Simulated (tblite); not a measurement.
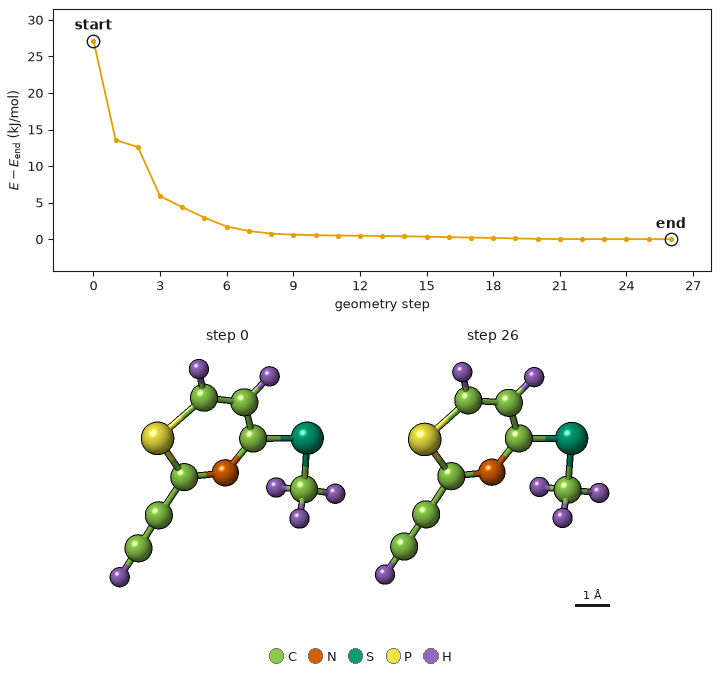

First and last geometry of a relaxation of C7H6NPS, with the history of the run. The picture is a ball-and-stick view, seen at a tilt.

Theory: GFN2-xTB geometry optimisation, gas phase (tblite). 

**What do the curves and the structures tell?**

It converged. The largest move after the best rigid fit is that of an H atom, 0.11 Å. Largest moves by element: H 0.11 Å, C 0.09 Å, P 0.09 Å, N 0.05 Å, S 0.02 Å. Among the contacts that change: C–P 1.839 → 1.745 Å, C–P 1.829 → 1.765 Å, C–S 1.799 → 1.757 Å, C–N 1.345 → 1.314 Å. Among the angles between lasting bonds that change: H–C–H 107.5° → 110.9°, C–C–H 117.5° → 120.7°, S–C–H 109.4° → 106.5°. After 26 geometry steps the energy has fallen by 27.2 kJ/mol. The run took 0.23 s on 1 thread of Intel(R) Xeon(R) Platinum 8488C (shared host).
